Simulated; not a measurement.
## Saddle-point search, with input and output: CH$_{4}$AlCl

System: CH$_{4}$AlCl, SMILES [CH3][AlH][Cl].
Method: r2SCAN0/def2-SV(P), RKS.

The run did not end well. The starting geometry was optimised with r2SCAN0/def2-SV(P).

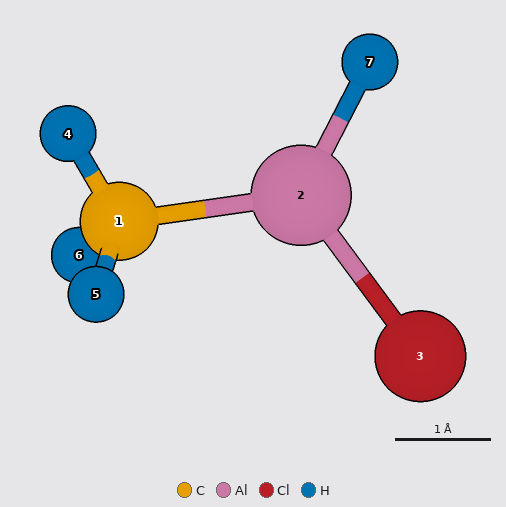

**Figure 1.** The structure as given in the input (ball-and-stick view, seen on its broad side; atoms are numbered from 1 in the order of the input). Sticks mark near contacts. Bond lengths as drawn: Al–C 1.94 Å, Al–Cl 2.11 Å, Al–H 1.58 Å and C–H 1.10 Å.

**The input**
```yaml
crystal:
  periodic: [false, false, false]
  atoms:
    - {symbol: C, position_ang: [-0.690757, 0.573726, -0.222828]}
    - {symbol: Al, position_ang: [0.870768, -0.501563, 0.189377]}
    - {symbol: Cl, position_ang: [0.579096, -2.454201, 0.933088]}
    - {symbol: H, position_ang: [-0.443896, 1.636349, -0.371720]}
    - {symbol: H, position_ang: [-1.452166, 0.506573, 0.570600]}
    - {symbol: H, position_ang: [-1.175822, 0.218460, -1.147973]}
    - {symbol: H, position_ang: [2.373976, -0.047345, 0.003656]}
basis:
  gaussian:
    orbitals: def2-SV_P_.json
hamiltonian:
  xc: {name: r2SCAN0}
saddle:
  max_steps: 60
```

Machine: 1 thread of Intel Xeon (Granite Rapids), 64 GiB of memory available, shared host.

Launched with:
```bash
dft run input.yaml --threads 1 --pin off --max-ram 2610MiB --events-out events.jsonl --progress --plain --runs-dir runs
```

**What the program printed**
```
Functional definition: r2SCAN0
  name "r2SCAN0"
  parameter a = 0.25
  parameter k0 = 0.174
  parameter k1 = 0.065
  parameter a1 = 4.9479
  exchange = (1 - a)*r2scan_x(k0 = k0, k1 = k1, a1 = a1) + a*exact_x
  correlation = r2scan_c
643 factors; integrals over basis functions are off by at most 4.0e-4 eV
mean field evaluation 1: about -20210.0406 eV, gradient 4.1e1 eV
mean field evaluation 2: about -20209.3964 eV, gradient 4.2e1 eV
mean field evaluation 4: about -20214.2049 eV, gradient 9.3e-1 eV
mean field evaluation 8: about -20214.2132 eV, gradient 5.7e-3 eV
mean field -20214.21324017 eV, -742.8586348904 hartree, gradient 7.3e-6 eV, S^2 0.000000; 0 other end points of the search recorded, 0 dependent functions left out
the calculation of the forces begins
reference -20214.21324797 eV, -742.8586351772 hartree; 20, 20 occupied and 38, 38 virtual orbitals, 643 factors
saddle search: the rotation starts from a random direction (saddle.seed = 0)
these checks for a lower state are left out or cut short: stability, starts, cluster_reference, orbital_swaps, neighbouring_geometries, increment
643 factors; integrals over basis functions are off by at most 4.0e-4 eV
mean field evaluation 16: about -20214.2121 eV, gradient 3.4e-1 eV
mean field -20214.21243832 eV, -742.8586054230 hartree, gradient 2.3e-6 eV, S^2 0.000000; 0 other end points of the search recorded, 0 dependent functions left out
[... from here on the field's lines of each further geometry are left out, up to the last ...]
the calculation of the forces begins
reference -20214.21326271 eV, -742.8586357187 hartree; 20, 20 occupied and 38, 38 virtual orbitals, 643 factors
these checks for a lower state are left out or cut short: stability, starts, cluster_reference, orbital_swaps, neighbouring_geometries, increment
643 factors; integrals over basis functions are off by at most 4.0e-4 eV
mean field evaluation 256: about -20214.2131 eV, gradient 1.8e-1 eV
mean field -20214.21322556 eV, -742.8586343535 hartree, gradient 2.7e-6 eV, S^2 0.000000; 0 other end points of the search recorded, 0 dependent functions left out
the calculation of the forces begins
reference -20214.21323337 eV, -742.8586346404 hartree; 20, 20 occupied and 38, 38 virtual orbitals, 643 factors
saddle step   1: F+E_penalty+E_count = -20214.21324017 eV  max|allowed force component| = 6.226e-3 eV/Å  curvature = -0.0013 eV/Å²  mode residual = 9.99e-2 eV/Å²  Δτ_max = 0.0000 Å  (35 rotations, 42 force calls, 540 SCF iters)  cluster: 3 rotations left out, max|force component along them| = 6.605e-8 eV/Å
Error: the saddle search stopped after 1 steps at a force within `saddle.f_tol`, on a geometry that it can call neither a saddle nor a minimum. The deciding curvature is -0.001 ± 0.063 eV/Å² (`saddle.curvature_tol` = 5.0e-2) with a residual of 9.99e-2 eV/Å² (`saddle.rotation.residual_tol` = 1.0e-1); the other curvature read beside it is +0.001 ± 0.064 eV/Å². A curvature within its tolerance of zero comes of noisy forces (tighten `saddle.dr2_threshold` and, under a hybrid functional on plane waves, `saddle.exx_energy_threshold`; in a Gaussian basis set `accuracy: high`), of a flat stretch of a valley (tighten `saddle.f_tol`), or of solves that end off the electron count, as they can under `cold` smearing where the levels leave a gap (set `scf.occupations.method` to `fixed`, `gaussian`, `fermi_dirac` or, not under a hybrid functional, `methfessel_paxton`). For a residual above its tolerance raise `saddle.rotation.max_rotations` and `saddle.rotation.max_unguided_rotations`, or loosen `saddle.rotation.residual_tol` where the forces' noise keeps it out of reach. The ± is a reading's asymmetry, taken as the error of a positive curvature. Such a curvature stays undecided where it or the other curvature read, less its own ±, is not over `saddle.curvature_tol`. A negative one must be confirmed at half of `saddle.amplitude`, with the atoms moved between the exchange–correlation grid's points (not under `hamiltonian.xc: hf`) and by an estimate at the nearby stationary point. Where `saddle.amplitude` is far under its default, raise it towards the default first. Otherwise see `saddle.amplitude`
F+E_penalty+E_count at the last step = -20214.21324017 eV
to start another search from the last step: its geometry and its mode (saddle.mode_guess, Cartesian):
  atoms:
    - { symbol: C, position_ang: [-0.69075700, 0.57372600, -0.22282800] }
    - { symbol: Al, position_ang: [0.87076800, -0.50156300, 0.18937700] }
    - { symbol: Cl, position_ang: [0.57909600, -2.45420100, 0.93308800] }
    - { symbol: H, position_ang: [-0.44389600, 1.63634900, -0.37172000] }
    - { symbol: H, position_ang: [-1.45216600, 0.50657300, 0.57060000] }
    - { symbol: H, position_ang: [-1.17582200, 0.21846000, -1.14797300] }
    - { symbol: H, position_ang: [2.37397600, -0.04734500, 0.00365600] }
  mode_guess:
    - [-0.00875646, -0.00127230, 0.01606632]
    - [-0.01132988, -0.02556580, -0.02837972]
    - [0.02398978, 0.14180997, 0.42485032]
    - [-0.04271859, 0.06670510, 0.43686296]
    - [-0.19840332, -0.34053455, -0.19857043]
    - [0.25972353, 0.30243571, -0.24424534]
    - [-0.02250506, -0.14357814, -0.40658411]
```

**Outcome**

```tsv
quantity	value
outcome	not converged
wall time	65 s
peak memory	0.17 GiB
```

The run did not converge: “the saddle search stopped after 1 steps at a force within `saddle.f_tol`, on a geometry that it can call neither a saddle nor a minimum. The deciding curvature is -0.001 ± 0.063 eV/Å² (`saddle.curvature_tol` = 5.0e-2) with a residual of 9.99e-2 eV/Å² (`saddle.rotation.residual_tol` = 1.0e-1); the other curvature read beside it is +0.001 ± 0.064 eV/Å² …” Its last values aren't those of a finished run.
